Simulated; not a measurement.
System: U⁴¹⁺ (Z = 92, 51 electrons), configuration [Kr] 4d10 4f4 5f1. The calculation used the in-house radial solver at this level: scalar-relativistic Kohn-Sham, BLYP, spin-unpolarised, spherical densities, finite nucleus.

Wanted: the number of electrons inside radius r (solid) and the radial density 4πr²ρ (dashed).

The count levels off at 51 electrons. Half of them lie within 0.172 bohr, 90 % within 0.415 bohr and 99 % within 0.673 bohr. The radial density has minima at 0.0173, 0.0749 and 0.219 bohr, where the count stands at 1.8, 10.9 and 29.8; these part the shells that the density resolves.

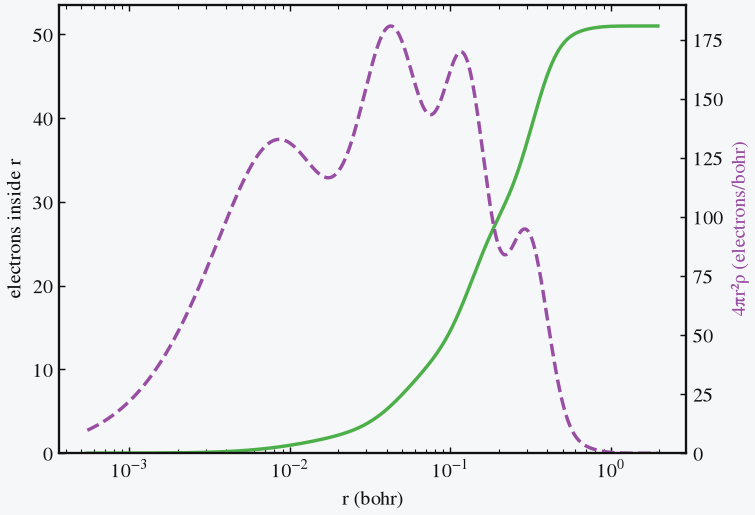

Time and hardware: the run behind this took 0.16 s (wall time) on one thread (processor not recorded).
